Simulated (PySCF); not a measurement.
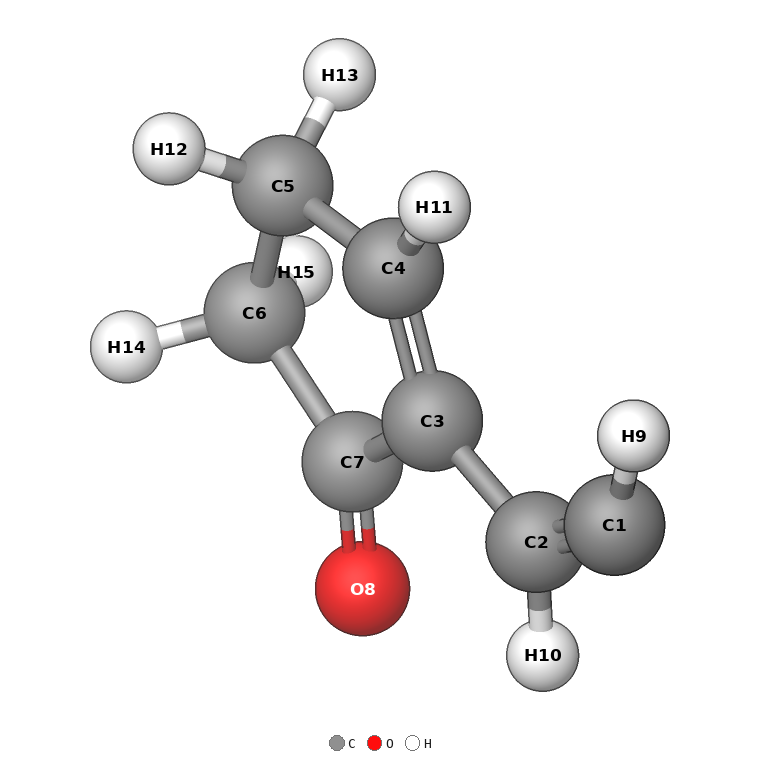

State: neutral, doublet. The geometry was computed by an optimisation with GFN2-xTB. No frequency run is at hand to confirm it as a minimum. Method: UKS B3LYP, pcH-1 on C H O, non-relativistic (PySCF 2.14.0). Fermi-contact and spin-dipolar terms alone, no spin-orbit part.

Question. Which nucleus has the largest dipolar (anisotropic) hyperfine coupling?

Answer. 13C at C1: principal values −83.9, −56.8, 140.8 MHz.

List the isotropic and dipolar parts for the nuclei with the largest dipolar parts, one of each equivalent set.

```csv
atom,isotope,a_iso (MHz),dipolar part (MHz)
C1,13C,335.3,"−83.9, −56.8, 140.8"
H9,1H,36.7,"−32.8, −7.7, 40.5"
C2,13C,−6.2,"−20.2, 3.7, 16.5"
H10,1H,123.8,"−6.9, −5.4, 12.3"
C3,13C,78.4,"−9.4, −2.9, 12.3"
C4,13C,−7.3,"−9.2, 4.3, 4.9"
H11,1H,2.9,"−3.8, −2.9, 6.7"
C7,13C,1.6,"−1.6, −0.6, 2.2"
```

The PySCF run behind this (15 atoms in its input) took 69 s on one thread of Arm Neoverse V1, with a peak memory of 0.97 GiB. The host was shared, so the time is rough.
